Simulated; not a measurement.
**SiH₂O+ (doublet): trial inputs and their diagnosis**

1 input is run for SiH₂O+ (doublet) as typed; the log has to tell whether the result can be used and what must change.

Program: an electronic-structure code, Gaussian basis. Level of theory: the settings change from run to run. These are calculated values, not measurements.

23 further runs of the same task are left out: 8 for a known fault of the program, 7 that didn't finish, 8 set aside as unsound or not needed.

## Step 1: What is computed

The geometry is a PBE0/def2-TZVP stationary point (not a proven minimum) of the parent state, kept for this charge and spin.

4 atoms, charge 1, spin multiplicity 2.

Atoms are counted from 1 here; the program's logs count them from 0.

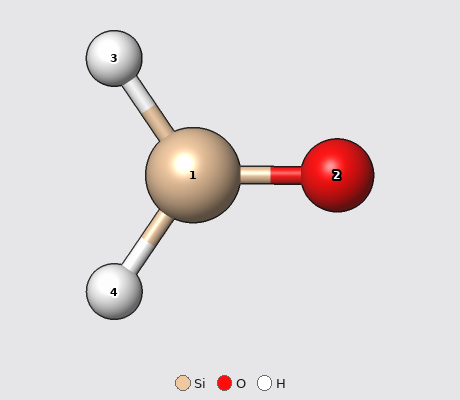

The geometry (silicon light orange, oxygen red, hydrogen white); atoms are numbered from 1 in the order of the file.

## Step 2: Try 1

in.yaml

```yaml
crystal:
  periodic: [false, false, false]
  atoms:
    - {symbol: Si, position_ang: [0.000000, 0.000000, 0.489694]}
    - {symbol: O, position_ang: [0.000000, 0.000000, -1.026105]}
    - {symbol: H, position_ang: [0.000000, 1.230909, 1.321383]}
    - {symbol: H, position_ang: [0.000000, -1.230909, 1.321383]}
basis:
  gaussian: {orbitals: cc-pVDZ}
total_charge: 1
magnetization: {spin_polarized: false, initial_magnetization: 1}
hamiltonian: {xc: {name: B3LYP}}
correlation: {method: mrci, electrons: outside_noble_gas}
accuracy: high
output: {forces: true}
```

Started as:

```console
$ dft run in.yaml --threads 1 --pin off --events-out ev --progress --plain --max-ram 2393MiB
```

Log:

```text
Error: YAML parse error: error: line 13 column 23: unknown variant `mrci`, expected one of mp2, rpa, ccsd, ccsd_t, bccd, bccd_t, ccsdt, ccsdt_q, ccsdt_q_b, ccsdtq, fci, sc_nevpt2, fic_nevpt4_sd, fic_mrcisd_q, fic_mrcisd_q_relaxed
  --> <input>:13:23
   |
11 | magnetization: {spin_polarized: false, initial_magnetization: 1}
12 | hamiltonian: {xc: {name: B3LYP}}
13 | correlation: {method: mrci, electrons: outside_noble_gas}
   |                       ^ unknown variant `mrci`, expected one of mp2, rpa, ccsd, ccsd_t, bccd, bccd_t, ccsdt, ccsdt_q, ccsdt_q_b, ccsdtq, fci, sc_nevpt2, fic_nevpt4_sd, fic_mrcisd_q, fic_mrcisd_q_relaxed
14 | accuracy: high
15 | output: {forces: true}
   |
```

Wall time 0.03 s (1 thread of Intel Xeon Platinum 8259CL at 2.50GHz, shared host).

What is wrong: The run was refused. The method's name isn't one that the program knows. Cure: name one from the list in the message.

## Step 3: How the runs ended

```csv
try,level,ended,cause,time
1,'mrci'/cc-pVDZ,refused,the method's name isn't one that the program knows,0.03 s
```

1 refused.
